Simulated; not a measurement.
# Angle-resolved view of ZrS2 on MoS2, part 2 of 4

Wanted: the spectral function of ZrS2 on MoS2 in each sheet's zone.

DFT, PBE, plane-wave PAW, default files, scalar-relativistic (the session's first sound run).

So far, ionisation potential, upper face (eV): step 2 (relaxation) 5.96.

### Step 3. Unfolding onto the small cell

The supercell folds the bands of 3 small cells together. Projecting each state on the small cell's wave vectors undoes that and gives the initial-state part of what angle-resolved photoemission maps, without matrix elements.

The input, input.yaml:

```yaml
crystal:
  lattice:
    - [6.3036713852, 0.0, 0.0]
    - [-3.1518356926, 5.4591395567, 0.0]
    - [0.0, 0.0, 23.1467899919]
  atoms:
    - { symbol: S, position: [0.3345492429, 0.3348791034, 0.6982658861] }
    - { symbol: S, position: [0.6651208966, -0.0003298605, 0.6982658861] }
    - { symbol: S, position: [1.0003298605, 0.6654507571, 0.6982658861] }
    - { symbol: Zr, position: [0.0, 0.0, 0.6360524143] }
    - { symbol: Zr, position: [0.3333333333, 0.6666666667, 0.634329672] }
    - { symbol: Zr, position: [0.6666666667, 0.3333333333, 0.6348044649] }
    - { symbol: S, position: [0.3317987434, 1.0003585116, 0.5720699469] }
    - { symbol: S, position: [0.6685597682, 0.6682012566, 0.5720699469] }
    - { symbol: S, position: [0.9996414884, 0.3314402318, 0.5720699469] }
    - { symbol: S, position: [0.0, 0.0, 0.436467236] }
    - { symbol: S, position: [-9.34181e-05, 0.5015044673, 0.4361259187] }
    - { symbol: S, position: [0.5015978854, 9.34181e-05, 0.4361259187] }
    - { symbol: S, position: [0.4984955327, 0.4984021146, 0.4361259187] }
    - { symbol: Mo, position: [0.3331703967, 0.1657955799, 0.36857611] }
    - { symbol: Mo, position: [0.3333333333, 0.6666666667, 0.3685496731] }
    - { symbol: Mo, position: [0.8342044201, 0.1673748167, 0.36857611] }
    - { symbol: Mo, position: [0.8326251833, 0.6668296033, 0.36857611] }
    - { symbol: S, position: [0.0, 0.0, 0.3008229712] }
    - { symbol: S, position: [-5.04547e-05, 0.5006367116, 0.3008096994] }
    - { symbol: S, position: [0.5006871663, 5.04547e-05, 0.3008096994] }
    - { symbol: S, position: [0.4993632884, 0.4993128337, 0.3008096994] }
kpoints:
  mp_grid: { grid: [6, 6, 1] }
scf:
  occupations: { method: fermi_dirac, width: 0.02 }
  n_extra_bands: 23
hamiltonian:
  xc: pbe
  pseudopotentials: { kind: paw }
output:
  forces: true
  write_potential: true
  volumetric_format: []
  dos:
    projected:
      site_lists:
        upper: [0, 1, 2, 3, 4, 5, 6, 7, 8]
        lower: [9, 10, 11, 12, 13, 14, 15, 16, 17, 18, 19, 20]
    de: 0.05
    e_range: [-30, 12]
    method: { smearing: { sigma: 0.12, scheme: gaussian } }
  eigenstates:
    kpoints:
      - [0.0, 0.0, 0.0]
      - [-0.0625, 0.0, 0.0]
      - [-0.125, 0.0, 0.0]
      - [-0.1875, 0.0, 0.0]
      - [-0.25, 0.0, 0.0]
      - [-0.3125, 0.0, 0.0]
      # [... 29 more points ...]
      - [0.0, -0.125, 0.0]
      - [0.0, -0.0625, 0.0]
    e_range: [-6.0, 4.0]
    unfold:
      supercell_matrix: [[2, 1, 0], [-1, 1, 0], [0, 0, 1]]
      layers: { axis: 3, edges: [0.008392, 0.504272, 0.990682] }
efield:
  axis: 3
  dipole_correction: true
```

Launch:

```console
$ dft run input.yaml --threads 4 --pin off --max-ram 14336MiB --backend cpu --events-out ev --progress --plain --runs-dir out
```

Numbers of over 12 decimals in the logs are rounded to 6 here.

The program printed:

```text
[...]
Crystal: 21 atoms, lattice volume = 796.542 Å³
Basis set: ecut = 420 eV, 15569 PW (Γ), exchange–correlation on 90×90×320 points (8 copies of the dense FFT grid, shifted against one another)
Bands: 111, of which v1, the nominal top of the filled ones, is band 88 counted from 1 (87 counted from 0)
Symmetry: 3 space group operations
[...]
k-points: 8 of 36 (time reversal used)
[...]
SCF iter   1: F=—  HF=-45028.976905 eV  |F-HF|=—  |Δ(HF+E_count)|=         —  Δρ=3.20e-3  dr2=2.77e-1  ethr=1.77e-3  p=-0.116 e·Å  D=-2.62e-2 V/Å  ΔV_dip=0.61 eV  dr2_dipole=7.95e-2  V_vac-E_F(+/−)=5.77/5.17 eV  ⟨swp⟩=8.5  Hψ=4136  notcnv=0  defer=7
[...]
SCF iter  10: F=-45028.955585 eV  HF=-45028.955585 eV  |F-HF|=8.57e-8  |Δ(HF+E_count)|=   8.65e-7  Δρ=2.64e-6  dr2=6.93e-8  ethr=5.68e-11  p=-0.019 e·Å  D=-4.35e-3 V/Å  ΔV_dip=0.10 eV  dr2_dipole=4.54e-9  V_vac-E_F(+/−)=5.65/5.55 eV  ⟨swp⟩=17.2  Hψ=8189  notcnv=0
SCF 1 converged in 10 iterations: F = -45028.955585 eV  dr2 = 6.93e-8
[...]
NSCF: frozen V_eff on 37 k-points
efield: sawtooth ramp at fractional position 0.9495 (kept from the solve that this one continues, or follows in the run), width 0.1000; the density the first Hamiltonian is built on has a dipole p = -0.019 e·Å; the dipole correction subtracts the counter field D = -4.35e-3 V/Å, which shifts the + side's vacuum level by +0.10 eV against the − side's; the planar-averaged density in the ramp window peaks in size at 3.3e-6 e/Å³
SCF converged after 10 iterations
Free energy (F): -45028.955585 eV
[...]
Internal energy: -45028.955585 eV  (E = F + TS)
E sigma→0 (E₀):  -45028.955585 eV
Entropy (-TS):   -0.000000 eV (-0.000 meV/atom)
Fermi energy:    2.168871 eV
Dipole field:    D = -0.004393 V/Å  (p = -0.019340 e·Å, saw-weighted, corrected)
Work function:   Φ+ = 5.6551 eV   Φ− = 5.5534 eV
[...]
--- Forces (eV/Å), atoms counted from 1 ---
  atom   1  S     -0.00010613    -0.00018312     0.08804699
  atom   2  S      0.00021165    -0.00000035     0.08804699
  atom   3  S     -0.00010552     0.00018347     0.08804699
  atom   4  Zr     0.00000000    -0.00000000     0.08200441
  atom   5  Zr    -0.00000000     0.00000000     0.08135798
  atom   6  Zr     0.00000000    -0.00000000     0.08178598
  atom   7  S     -0.00051368    -0.00002660     0.03960345
  atom   8  S      0.00023380     0.00045816     0.03960345
  atom   9  S      0.00027988    -0.00043156     0.03960345
  atom  10  S     -0.00000000    -0.00000000     0.01019857
  atom  11  S      0.00195438    -0.00279746     0.01140091
  atom  12  S     -0.00339986    -0.00029381     0.01140091
  atom  13  S      0.00144548     0.00309127     0.01140091
  atom  14  Mo    -0.00066526     0.00036709    -0.05680221
  atom  15  Mo    -0.00000000    -0.00000000    -0.05679858
  atom  16  Mo     0.00001472    -0.00075968    -0.05680221
  atom  17  Mo     0.00065054     0.00039259    -0.05680221
  atom  18  S     -0.00000000    -0.00000000    -0.11036506
  atom  19  S      0.00025020     0.00094629    -0.11157813
  atom  20  S      0.00069442    -0.00068983    -0.11157813
  atom  21  S     -0.00094461    -0.00025647    -0.11157813
  max |Σ_I F_I| component: 1.96e-4 eV/Å
--- Band table (eV; the first three rows and the last of 8) ---
  k-point 0: bands = [... 84 lower, 1.1699, 1.4060, 1.4060, 1.8651, 3.0966, 3.0966, 3.8630, 3.8724, ... 19 higher]
  k-point 1: bands = [... 84 lower, 1.1158, 1.3190, 1.3250, 1.8130, 3.2603, 3.3268, 3.5265, 3.7515, ... 19 higher]
  k-point 2: bands = [... 84 lower, 1.0785, 1.3230, 1.3266, 1.5593, 2.8846, 3.4619, 3.5418, 3.6003, ... 19 higher]
  k-point 7: bands = [... 84 lower, 1.0076, 1.0205, 1.0209, 1.8021, 2.6712, 2.6754, 2.6788, 3.5828, ... 19 higher]
```

Elapsed: 5.1 min, on 4 threads of Arm Neoverse N1, shared host; peak memory 3.7 GiB; 20 min of CPU time.

The column dr2 measures how far the density is from self-consistency, as an energy; F and HF (Harris–Foulkes) agree once it is small.

This step gave:

```
free energy                                    : -45028.9556 eV
zero of energy                                 : valence-band maximum
share of occupied states in no projected shell : 0.0086 of the occupied states in the window
ionisation potential, lower face               : 5.858 eV
```

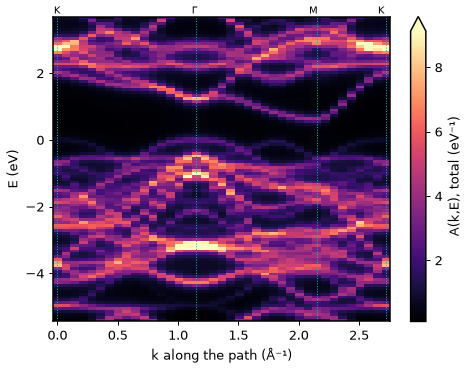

A(k,E), total over k along the path and E. Zero: valence-band maximum.

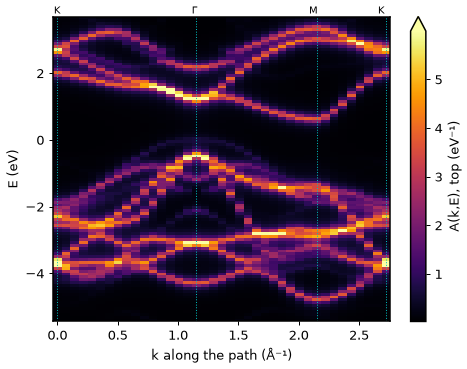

A(k,E), top over k along the path and E. Zero: valence-band maximum.

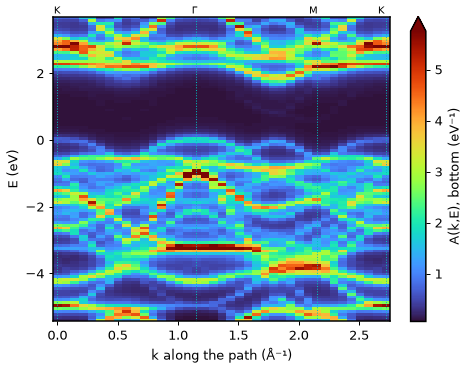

A(k,E), bottom over k along the path and E. Zero: valence-band maximum.

Peaks of A(k,E) at the labelled points: for each region the eleven nearest the zero at most, each over 6 % of that point's highest, and the highest may be left out; weight and spread sum the levels within three half widths or 0.3 eV, so near peaks share levels. Peaks of the spectral function, the first 40 of 92 rows:

| point | weight on | E (eV) | A (1/eV) | weight near the peak | rms spread of levels (eV) |
| --- | --- | --- | --- | --- | --- |
| K | total | -2.56 | 6.003 | 2.826 | 0.143 |
| K | total | -2.3 | 6.123 | 3.009 | 0.169 |
| K | total | -2.1 | 3.971 | 3.363 | 0.203 |
| K | total | -1.84 | 5.836 | 1.91 | 0.115 |
| K | total | -1.52 | 4.264 | 0.925 | 0 |
| K | total | -0.98 | 2.129 | 1.55 | 0.139 |
| K | total | -0.7 | 4.626 | 1.514 | 0.125 |
| K | total | 0 | 0.824 | 0.171 | 0 |
| K | total | 2 | 4.54 | 2.228 | 0.144 |
| K | total | 2.28 | 5.596 | 2.228 | 0.144 |
| K | total | 2.76 | 10.04 | 4.622 | 0.124 |
| K | top | -4.22 | 0.615 | 0.087 | 0.014 |
| K | top | -3.72 | 8.016 | 2.911 | 0.07 |
| K | top | -2.54 | 3.43 | 1.711 | 0.118 |
| K | top | -2.3 | 5.216 | 2.497 | 0.166 |
| K | top | -2.08 | 2.956 | 2.243 | 0.18 |
| K | top | -1.84 | 2.159 | 0.952 | 0.117 |
| K | top | 2 | 4.054 | 0.996 | 0.008 |
| K | top | 2.68 | 6.045 | 1.966 | 0.066 |
| K | bottom | -3.24 | 1.22 | 0.273 | 0.011 |
| K | bottom | -2.64 | 3.99 | 1.114 | 0.041 |
| K | bottom | -2.22 | 1.207 | 0.269 | 0.054 |
| K | bottom | -1.84 | 3.677 | 0.958 | 0.091 |
| K | bottom | -1.52 | 4.023 | 0.925 | 0 |
| K | bottom | -0.98 | 2.05 | 1.519 | 0.14 |
| K | bottom | -0.7 | 4.453 | 1.481 | 0.126 |
| K | bottom | 0 | 0.786 | 0.17 | 0 |
| K | bottom | 2.28 | 5.007 | 1.232 | 0.022 |
| K | bottom | 2.78 | 6.266 | 2.648 | 0.119 |
| K | bottom | 3 | 4.399 | 2.471 | 0.108 |
| Γ | total | -2.64 | 1.735 | 0.347 | 0.046 |
| Γ | total | -2.12 | 3.579 | 1.273 | 0.142 |
| Γ | total | -1.84 | 2.092 | 1.18 | 0.137 |
| Γ | total | -1.52 | 1.241 | 0.149 | 0 |
| Γ | total | -1.14 | 5.391 | 3.098 | 0.081 |
| Γ | total | -0.98 | 9.95 | 3.9 | 0.149 |
| Γ | total | -0.7 | 4.873 | 4.973 | 0.234 |
| Γ | total | -0.46 | 8.446 | 2.748 | 0.109 |
| Γ | total | 0 | 3.03 | 0.659 | 0 |
| Γ | total | 1.22 | 7.99 | 1.996 | 0 |

The DOS has structure finer than the step of the table below, so its rows give means over 2 eV, whole bins alone (the curve runs from -29.3 to 3.38 eV). Peaks (eV: height): total -27.3: 61.7, -12.1: 27.0, -3.9: 26.9, 2.9: 26.5; S 3p -3.9: 17.1, -3.2: 16.6, -2.6: 16.0, -1.5: 18.6; S 3s -12.1: 21.3; Mo 4d -5.1: 5.58, -3.2: 6.62, -0.8: 8.18, 2.3: 12.2; Zr 4d -3.6: 3.86, -2.9: 5.57, 1.2: 5.59, 3.2: 10.9.

* holds the states left over by the projection beside any projected weight of its own, shared among the starred shells. The DOS by E, zero at the valence-band maximum; means over each step; 7 of 10 lines; values in states/eV/cell:

| E (eV) | total | S 3p | S 3s | Mo 4d | Zr 4d | Zr 5s | Mo 5s |
| --- | --- | --- | --- | --- | --- | --- | --- |
| -28 | 8.97 | 0.124 | 0.0427 | 0 | 0.0117 | 0.0126 | 4.7e-6 |
| -26 | 0.0335 | 3.1e-4 | 0 | 0 | 2.1e-5 | 1.3e-5 | 0 |
| -24 | 0 | 0 | 0 | 0 | 0 | 0 | 0 |
| -22 | 0 | 0 | 0 | 0 | 0 | 0 | 0 |
| -20 | 0 | 0 | 0 | 0 | 0 | 0 | 0 |
| -18 | 0 | 0 | 0 | 0 | 0 | 0 | 0 |
| -16 | 0 | 0 | 0 | 0 | 0 | 0 | 0 |
| -14 | 1.57 | 0.0545 | 1.01 | 0.0315 | 4.3e-4 | 0.0133 | 0.442 |
| -12 | 12.4 | 0.216 | 10.1 | 0.814 | 0.548 | 0.423 | 0.176 |
| -10 | 0 | 0 | 0 | 0 | 0 | 0 | 0 |
| -8 | 0 | 0 | 0 | 0 | 0 | 0 | 0 |
| -6 | 4.91 | 3.00 | 0.106 | 1.54 | 0.0113 | 0.00189 | 0.167 |
| -4 | 16.5 | 10.7 | 0.573 | 2.80 | 1.69 | 0.297 | 0.180 |
| -2 | 19.4 | 14.1 | 0.381 | 2.75 | 1.76 | 0.0691 | 0.0350 |
| 0 | 5.87 | 2.61 | 0.0811 | 2.45 | 0.547 | 0.0139 | 0.0355 |
| 2 | 15.4 | 4.23 | 0.197 | 5.57 | 4.78 | 0.0459 | 0.103 |

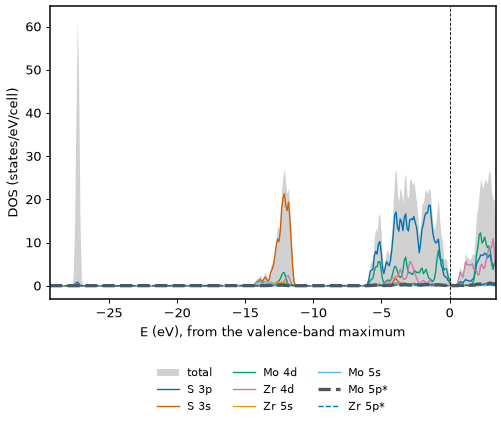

DOS against E.

Sums over each group's atoms; a table of it gives point samples, which can step over narrow peaks. Table of DOS of the group by E, zero at the valence-band maximum; 7 of 9 lines; values in states/eV:

| E (eV) | lower: S 3p | upper: S 3p | lower: Mo 4d | lower: S 3s | upper: S 3s | upper: Zr 4d | upper: Zr 5s |
| --- | --- | --- | --- | --- | --- | --- | --- |
| -27.5 | 2.1e-4 | 0.376 | 0 | 0 | 0.186 | 0.0389 | 0.0512 |
| -25.0 | 0 | 0 | 0 | 0 | 0 | 0 | 0 |
| -22.5 | 0 | 0 | 0 | 0 | 0 | 0 | 0 |
| -20.0 | 0 | 0 | 0 | 0 | 0 | 0 | 0 |
| -17.5 | 0 | 0 | 0 | 0 | 0 | 0 | 0 |
| -15.0 | 0 | 0 | 0 | 0 | 0 | 0 | 0 |
| -12.5 | 0.361 | 0.0487 | 1.28 | 9.32 | 1.93 | 0.0593 | 0.715 |
| -10.0 | 0 | 0 | 0 | 0 | 0 | 0 | 0 |
| -7.5 | 0 | 0 | 0 | 0 | 0 | 0 | 0 |
| -5.0 | 6.81 | 0.228 | 3.38 | 0.225 | 0.00258 | 0.0748 | 0.0280 |
| -2.5 | 5.53 | 8.76 | 3.18 | 0.124 | 0.350 | 2.47 | 0.0654 |
| 0.0 | 0.603 | 0.152 | 1.27 | 0.0339 | 0.00305 | 0.0175 | 0.00166 |
| 2.5 | 5.94 | 1.33 | 10.8 | 0.391 | 0.0250 | 4.22 | 0.0213 |

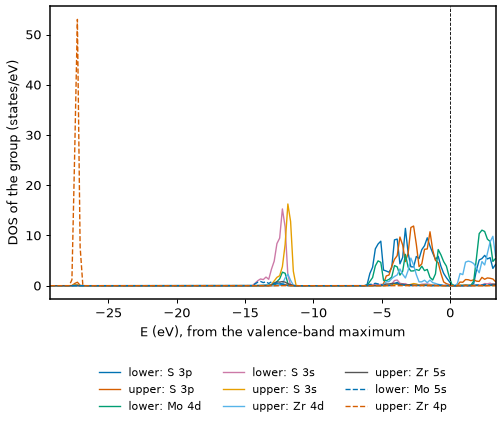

DOS of the group against E.

Simulated valence spectra by photon energy, shown to 13 eV, since a deeper line would dwarf them at some energies; the 100 % can be that line's tail at the edge; this run's widths, added to any smearing of the DOS itself: Gaussian 0.15 eV, Lorentzian 0.2 eV plus 0.05 an eV of depth. The intensity by binding energy, zero at the valence-band maximum; values in % of the maximum within 13 eV:

| binding energy (eV) | 21.2 eV | 40.8 eV | 1486.7 eV | 5414.7 eV | 9251.7 eV |
| --- | --- | --- | --- | --- | --- |
| 0 | 14.6 | 14.7 | 13.8 | 5.40 | 3.50 |
| 2 | 61.8 | 58.3 | 55.6 | 21.8 | 14.8 |
| 4 | 67.5 | 65.7 | 60.2 | 27.5 | 21.3 |
| 6 | 9.70 | 9.12 | 10.9 | 5.34 | 4.21 |
| 8 | 1.04 | 1.81 | 2.68 | 2.15 | 2.03 |
| 10 | 0.449 | 3.12 | 6.32 | 6.11 | 6.04 |
| 12 | - | 44.1 | 99.2 | 98.7 | 98.5 |

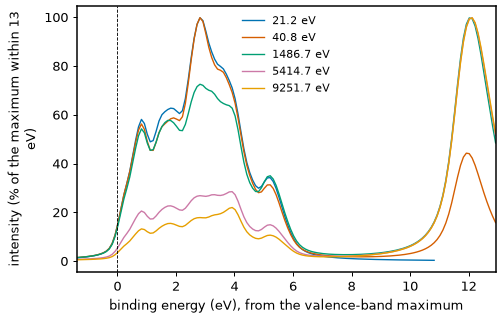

Intensity against binding energy.

Maxima picked by a test of local sharpness, so broad peaks and shoulders can be missing; peaks within 0.45 eV of a curve's cut are left out. Valence peaks, by row:

| photon energy (eV) | binding energy (eV) | height (% of the maximum within 13 eV) | main shell | its share (%) |
| --- | --- | --- | --- | --- |
| 21.2 | 5.196 | 34.44 | Mo 4d | 61.94 |
| 21.2 | 2.846 | 100 | Zr 4d | 48.24 |
| 21.2 | 1.846 | 62.79 | S 3p | 45 |
| 21.2 | 0.8462 | 58.32 | Mo 4d | 60.25 |
| 40.8 | 27.3 | 131.9 | Zr 4p | 99.55 |
| 40.8 | 11.95 | 44.45 | S 3s | 60.39 |
| 40.8 | 5.196 | 31.48 | Mo 4d | 71.79 |
| 40.8 | 2.846 | 100 | Zr 4d | 51.24 |
| 40.8 | 1.896 | 58.77 | Mo 4d | 37.87 |
| 40.8 | 0.8462 | 56.33 | Mo 4d | 66.02 |
| 1487 | 27.3 | 159.1 | Zr 4p | 99.52 |
| 1487 | 12.05 | 100 | S 3s | 88.47 |
| 1487 | 5.196 | 35.15 | Mo 4d | 53.7 |
| 1487 | 2.846 | 72.6 | S 3p | 41.97 |
| 1487 | 1.746 | 57.84 | S 3p | 53.45 |
| 1487 | 0.8462 | 54.44 | Mo 4d | 57.05 |
| 5415 | 27.3 | 160.5 | Zr 4p | 99.64 |
| 5415 | 12.1 | 100 | S 3s | 94.02 |
| 5415 | 5.196 | 14.97 | Mo 4d | 44.33 |
| 5415 | 3.896 | 28.61 | S 3p | 30.35 |
| 5415 | 1.796 | 22.73 | S 3p | 44.49 |
| 5415 | 0.8462 | 20.64 | Mo 4d | 52.93 |
| 9252 | 27.3 | 146.4 | Zr 4p | 99.63 |
| 9252 | 12.1 | 100 | S 3s | 94.77 |
| 9252 | 5.196 | 10.69 | Mo 4d | 35.05 |
| 9252 | 3.896 | 22.06 | S 3s | 35.72 |
| 9252 | 1.796 | 15.53 | S 3p | 39.92 |
| 9252 | 0.8462 | 13.31 | Mo 4d | 46.32 |

The planar mean, electrostatic potential oscillates, so the rows of the table below give means over windows of 1 Å about each position, cut where the curve ends. Its maxima inside the range that stand out by 2 % of the span (Å: eV): 7.7: -6.30, 9.4: -6.34, 11.7: 5.22. Its minima: 7.1: -8.03, 8.5: -18.8, 10.0: -8.04, 14.8: -13.8.

From the valence-band maximum. Table of planar mean, electrostatic potential by z; means over each step:

| z (Å) | planar mean, electrostatic potential (eV) |
| --- | --- |
| 0 | 5.90 |
| 1 | 5.87 |
| 2 | 5.86 |
| 3 | 5.86 |
| 4 | 5.85 |
| 5 | 5.70 |
| 6 | 2.24 |
| 7 | -7.15 |
| 8 | -11.7 |
| 9 | -12.5 |
| 10 | -7.26 |
| 11 | 1.55 |
| 12 | 4.44 |
| 13 | -3.24 |
| 14 | -8.02 |
| 15 | -10.9 |
| 16 | -5.31 |
| 17 | 2.20 |
| 18 | 5.78 |
| 19 | 5.95 |
| 20 | 5.96 |
| 21 | 5.96 |
| 22 | 5.95 |
| 23 | 5.93 |

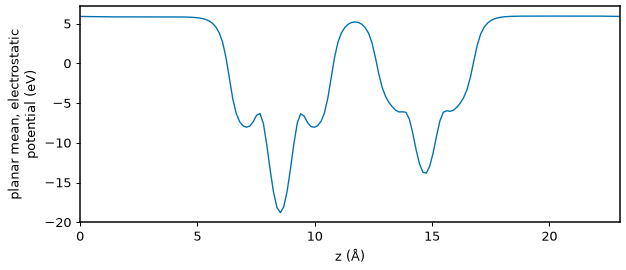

Planar mean, electrostatic potential, plotted against z.

The intensity has structure finer than the step of the table below, so its rows give means over 2 eV, whole bins alone (the curve runs from -29.3 to 1.38 eV). Peaks (eV: height): S K-beta -2.9: 100.0; S K-beta, E along x -3.0: 103; S K-beta, E along y -3.0: 103; S K-beta, E along z -1.6: 112; S L2,3 -12.1: 99.9.

Shapes are the site's partial DOS without matrix elements, which overweights lines from ligand s bands. Table of intensity by emission energy less the core level's binding energy, zero at the valence-band maximum; means over each step; values in % of the unpolarised maximum:

| emission energy less the core level's binding energy (eV) | S K-beta | S K-beta, E along x | S K-beta, E along y | S K-beta, E along z | S L2,3 | Zr L-beta2 | Mo L-beta2 |
| --- | --- | --- | --- | --- | --- | --- | --- |
| -28 | 0.516 | 0.520 | 0.520 | 0.508 | 0.302 | 0.511 | 0.455 |
| -26 | 0.389 | 0.401 | 0.401 | 0.364 | 0.237 | 0.513 | 0.552 |
| -24 | 0.195 | 0.196 | 0.196 | 0.193 | 0.190 | 0.476 | 0.686 |
| -22 | 0.192 | 0.191 | 0.191 | 0.194 | 0.259 | 0.572 | 0.882 |
| -20 | 0.229 | 0.227 | 0.227 | 0.233 | 0.409 | 0.769 | 1.20 |
| -18 | 0.299 | 0.295 | 0.295 | 0.307 | 0.769 | 1.15 | 1.77 |
| -16 | 0.446 | 0.434 | 0.434 | 0.470 | 2.14 | 2.09 | 3.18 |
| -14 | 1.09 | 1.02 | 1.02 | 1.22 | 19.0 | 5.99 | 8.72 |
| -12 | 1.88 | 1.70 | 1.70 | 2.24 | 73.0 | 16.4 | 16.1 |
| -10 | 1.55 | 1.54 | 1.54 | 1.57 | 7.69 | 8.25 | 9.53 |
| -8 | 3.47 | 3.62 | 3.62 | 3.16 | 1.46 | 6.86 | 13.8 |
| -6 | 24.4 | 26.6 | 26.6 | 19.9 | 1.66 | 19.1 | 46.3 |
| -4 | 77.8 | 78.7 | 78.7 | 76.0 | 5.54 | 74.6 | 87.4 |
| -2 | 95.6 | 91.8 | 91.8 | 103 | 3.92 | 70.5 | 98.4 |
| 0 | 28.8 | 24.4 | 24.4 | 37.5 | 0.914 | 18.5 | 65.2 |

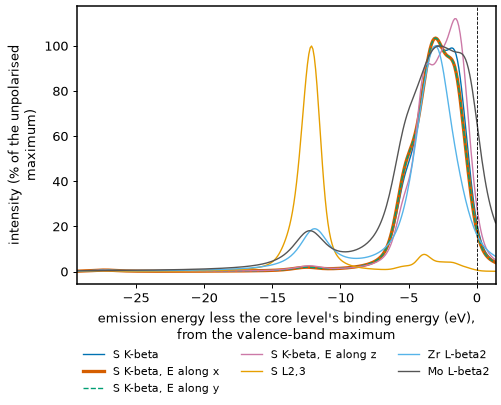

Intensity, plotted against emission energy less the core level's binding energy.

Shapes are the site's partial DOS without matrix elements, which overweights lines from ligand s bands. Emission peaks, by row:

| line | energy (eV) | height (%) |
| --- | --- | --- |
| S K-beta | -2.896 | 100 |
| S K-beta | -1.846 | 99.1 |
| S K-beta, E along x | -3.046 | 103.5 |
| S K-beta, E along y | -3.046 | 103.5 |
| S K-beta, E along z | -3.596 | 92.35 |
| S K-beta, E along z | -1.546 | 112.2 |
| S L2,3 | -12.15 | 100 |
| S L2,3 | -3.846 | 7.652 |
| Zr L-beta2 | -11.9 | 19.01 |
| Zr L-beta2 | -3.046 | 100 |
| Mo L-beta2 | -12.25 | 18.14 |
| Mo L-beta2 | -2.746 | 100 |

The spectra weight each projected shell by its atomic cross section (Dirac–Hartree–Slater) and angular factor, for linear light with the analyser at 54.7° from the polarisation. Broadening, on top of any smearing of the DOS itself: a Gaussian of 0.15 eV and a Lorentzian of 0.2 eV plus 0.05 times the binding energy (full widths), Fermi edge at 300 K. Each atom is damped by exp[−depth/(λ cos θ)], θ = 0° from the normal, λ from the universal curve. Curves are cut 10 eV under the photon energy, above any shell that the free atom's threshold puts out of reach, or at the lower edge of the window: 10.9 eV at 21.2 eV, 29.3 eV at 40.8 eV, 29.3 eV at 1486.7 eV, 29.3 eV at 5414.7 eV and 29.3 eV at 9251.7 eV. A star in tables and legends marks shells that hold the states left over by the projection (0.9 % of the filled ones), a stand-in for orbitals that the files don't project on. Dipole terms alone, which is rough above 3 keV; no background, satellites or final-state effects.

How the area divides among the shells (%):

| shell | 21.2 eV | 40.8 eV | 1486.7 eV | 5414.7 eV | 9251.7 eV |
| --- | --- | --- | --- | --- | --- |
| S 3s | 0.0 | 7.6 | 22.8 | 30.7 | 34.3 |
| S 3p | 34.8 | 12.6 | 14.9 | 6.2 | 4.2 |
| Mo 5s | 0.0 | 0.0 | 0.4 | 1.0 | 1.5 |
| Mo 4d | 37.2 | 20.9 | 14.4 | 6.3 | 4.0 |
| Zr 4p | 0.0 | 42.0 | 41.8 | 52.8 | 53.3 |
| Zr 4d | 27.8 | 16.7 | 5.1 | 1.8 | 1.0 |

[end of part 2 of 4]

[Logs are printed without paths, hosts, clocks, repeated set-up lines and the standing remarks that a program may print on its own settings, such as how far it seeks lower states.]

[Hosts, paths, dates, database ids (printed as entryN), source tags and the programs' standing remarks are cut or masked in the printed files.]

[Maps of the electrostatic potential energy from the program leave out the sawtooth potential of an applied field or a dipole correction, so their vacuum need not be flat; work functions include it.]
